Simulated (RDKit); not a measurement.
# CH2Cl2OSi (SMILES O=C[SiH](Cl)Cl) at 3 levels

We compute a comparison of 3 runs (MMFF94, UFF, extended Hückel) of CH2Cl2OSi. 

The results are computed with RDKit 2026.09.1.

**1. The molecule**

CH2Cl2OSi: 7 atoms, total charge 0, spin state singlet. SMILES: `O=C[SiH](Cl)Cl`. The shape is that of a GFN2-xTB optimisation. This is one conformer, not always the lowest.

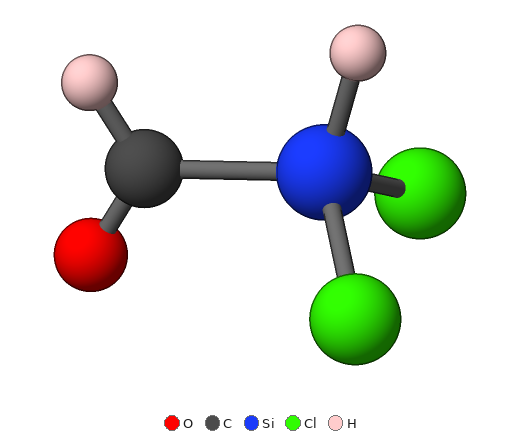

Viewed from a chosen angle; oxygen red, carbon dark grey, silicon blue, chlorine green, hydrogen pink.

**2. A single-point energy at MMFF94 (run 1)**

File mol.xyz:

```xyz
7

O     -1.731880     0.465100     1.008100
C     -0.546750     0.265670     1.019630
Si     0.457890    -0.175050    -0.581110
Cl    -0.282150    -1.881770    -1.324790
Cl     0.238580     1.330010    -1.884460
H      0.007200     0.332870     1.978660
H      1.857100    -0.336810    -0.216030
```

File run.py:

```python
import json
import numpy as np
from rdkit import Chem
from rdkit.Chem import AllChem
from rdkit.Chem import rdDetermineBonds

molecule = Chem.MolFromXYZFile("mol.xyz")
rdDetermineBonds.DetermineBonds(molecule, charge=0)
print("perceived SMILES:", Chem.MolToSmiles(Chem.RemoveHs(molecule)))
symbols = [a.GetSymbol() for a in molecule.GetAtoms()]
start = molecule.GetConformer().GetPositions().copy()

props = AllChem.MMFFGetMoleculeProperties(molecule, mmffVariant="MMFF94")
ff = AllChem.MMFFGetMoleculeForceField(molecule, props)
e = ff.CalcEnergy()
g = np.array(ff.CalcGrad()).reshape(-1, 3)
print(f"MMFF94 energy {e:.5f} kcal/mol, gradient norm {np.linalg.norm(g):.4f} kcal/mol/angstrom")
print("atom  type  charge   gradient")
for i, a in enumerate(symbols):
    print(f"{a:<2}{i + 1:<3} {props.GetMMFFAtomType(i):4d} {props.GetMMFFPartialCharge(i):8.4f}  " + " ".join(f"{c:9.4f}" for c in g[i]))
names = ["Bond", "Angle", "StretchBend", "Oop", "Torsion", "VdW", "Ele"]
terms = []
for name in names:
    for other in names:
        getattr(props, f"SetMMFF{other}Term")(other == name)
    terms.append(AllChem.MMFFGetMoleculeForceField(molecule, props).CalcEnergy())
    print(f"{name:<12} {terms[-1]:11.5f} kcal/mol")
json.dump(dict(symbols=symbols, start=start.tolist(), energy=e, gradient=g.tolist(), charges_other=[props.GetMMFFPartialCharge(i) for i in range(len(symbols))], atom_types=[str(props.GetMMFFAtomType(i)) for i in range(len(symbols))], energy_term_names=names, energy_terms=terms), open("results.json", "w"))
```

On the command line:

```console
$ python run.py
```

Output:

```text
perceived SMILES: O=C[SiH](Cl)Cl
MMFF94 energy 36.38010 kcal/mol, gradient norm 99.1549 kcal/mol/angstrom
atom  type  charge   gradient
O 1      7  -0.5700    49.4834   -5.9130   14.9051
C 2      3   0.3210   -55.4110    7.3964  -12.0381
Si3     19   1.1292    22.2990  -11.3296  -44.9023
Cl4     12  -0.3701     4.1797   15.3595   12.8492
Cl5     12  -0.3701     0.0309  -10.9187   17.5392
H 6      5   0.0600    -8.3324    3.3463   11.5710
H 7      5  -0.2000   -12.2496    2.0591    0.0760
Bond             2.53672 kcal/mol
Angle            1.92826 kcal/mol
StretchBend      0.03550 kcal/mol
Oop              0.00000 kcal/mol
Torsion          0.00000 kcal/mol
VdW             -0.33705 kcal/mol
Ele             32.21667 kcal/mol
```

Wall time 0.18 s (1 thread of Arm Neoverse V2, shared host).

**3. A single-point energy at UFF (run 2)**

mol.xyz is that of step 2.

File ff.py:

```python
import json
import numpy as np
from rdkit import Chem
from rdkit.Chem import AllChem
from rdkit.Chem import rdDetermineBonds

mol = Chem.MolFromXYZFile("mol.xyz")
rdDetermineBonds.DetermineBonds(mol, charge=0)
print("perceived SMILES:", Chem.MolToSmiles(Chem.RemoveHs(mol)))
symbols = [a.GetSymbol() for a in mol.GetAtoms()]
start = mol.GetConformer().GetPositions().copy()

ff = AllChem.UFFGetMoleculeForceField(mol)
e = ff.CalcEnergy()
g = np.array(ff.CalcGrad()).reshape(-1, 3)
print(f"UFF energy {e:.5f} kcal/mol, gradient norm {np.linalg.norm(g):.4f} kcal/mol/angstrom")
json.dump(dict(symbols=symbols, start=start.tolist(), energy=e, gradient=g.tolist()), open("results.json", "w"))
```

On the command line:

```console
$ python ff.py
```

Output:

```text
perceived SMILES: O=C[SiH](Cl)Cl
UFF energy 6.10296 kcal/mol, gradient norm 123.0550 kcal/mol/angstrom
```

Run time: 0.18 s. Hardware: 1 thread of Arm Neoverse V2, shared host.

**4. The charge distribution at extended Hückel (run 3)**

mol.xyz is that of step 3.

File ff.py:

```python
# eht eht with RDKit
import json
import numpy as np
from rdkit import Chem
from rdkit.Chem import AllChem
from rdkit.Chem import rdDetermineBonds
from rdkit.Chem import rdEHTTools

molecule = Chem.MolFromXYZFile("mol.xyz")
symbols = [a.GetSymbol() for a in molecule.GetAtoms()]
start = molecule.GetConformer().GetPositions().copy()

ok, res = rdEHTTools.RunMol(molecule, keepOverlapAndHamiltonianMatrices=True)
if not ok:
    raise RuntimeError("the extended Hueckel run failed")
eps = np.array(res.GetOrbitalEnergies())
nel = res.numElectrons
homo = (nel + 1) // 2 - 1
print(f"{res.numOrbitals} orbitals, {nel} valence electrons, sum of one-electron energies {res.totalEnergy:.4f} eV")
for i in range(max(0, homo - 3), min(len(eps), homo + 4)):
    print(f"{i + 1:4d} {eps[i]:10.4f} eV", "(HOMO)" if i == homo else "(LUMO)" if i == homo + 1 else "")
q = np.array(res.GetAtomicCharges())
print("Mulliken charges:", " ".join(f"{a}{i + 1}={c:+.3f}" for i, (a, c) in enumerate(zip(symbols, q))))
op = res.GetReducedOverlapPopulationMatrix()
pairs = [(k, i, op[i * (i + 1) // 2 + k]) for i in range(len(symbols)) for k in range(i) if abs(op[i * (i + 1) // 2 + k]) > 0.1]
print("reduced overlap populations above 0.1")
for k, i, p in pairs:
    print(f"  {symbols[k]}{k + 1}-{symbols[i]}{i + 1} {p:7.3f}")
json.dump(dict(symbols=symbols, start=start.tolist(), energy=res.totalEnergy * 23.060548, homo=eps[homo], lumo=eps[homo + 1] if homo + 1 < len(eps) else None, orbital_energies=eps.round(4).tolist(), charges_mulliken=q.tolist(), bond_orders=[[k + 1, i + 1, round(p, 4)] for k, i, p in pairs], nel=nel), open("results.json", "w"))
```

On the command line:

```console
$ python ff.py
```

Output:

```text
22 orbitals, 30 valence electrons, sum of one-electron energies -547.5348 eV
  12   -14.0285 eV
  13   -13.5972 eV
  14   -13.3620 eV
  15   -11.9385 eV (HOMO)
  16    -9.5659 eV (LUMO)
  17     6.3951 eV
  18     9.6263 eV
Mulliken charges: O1=-1.003 C2=+0.602 Si3=+1.416 Cl4=-0.370 Cl5=-0.370 H6=+0.018 H7=-0.292
reduced overlap populations above 0.1
  O1-C2   0.948
  C2-Si3   0.679
  Si3-Cl4   0.720
  Si3-Cl5   0.720
  C2-H6   0.772
  Si3-H7   0.716
```

It took 0.18 s on 1 thread of Arm Neoverse V2, shared host.

Atomic charges (e):

```
atom  Mulliken
  O1    -1.003
  C2    +0.602
 Si3    +1.416
 Cl4    -0.370
 Cl5    -0.370
  H6    +0.018
  H7    -0.292
```

**5. The series**

```
run            level        task  energy (Eh)  largest force (eV/Å)  wall time
  1           MMFF94      energy     0.057975                 2.480     0.18 s
  2              UFF      energy     0.009726                 3.460     0.18 s
  3  extended Hückel  properties   -20.121532                     –     0.18 s
```

**6. What came out**

```
                      quantity         value
run 3: sum of orbital energies  -20.12153 Eh
            run 3: HOMO energy     -11.94 eV
            run 3: LUMO energy      -9.57 eV
          run 3: HOMO–LUMO gap       2.37 eV
```

**Reading.** Force-field and semi-empirical energies have zeros of their own, so their totals don't compare. All runs together took 0.54 s, the longest 0.18 s.
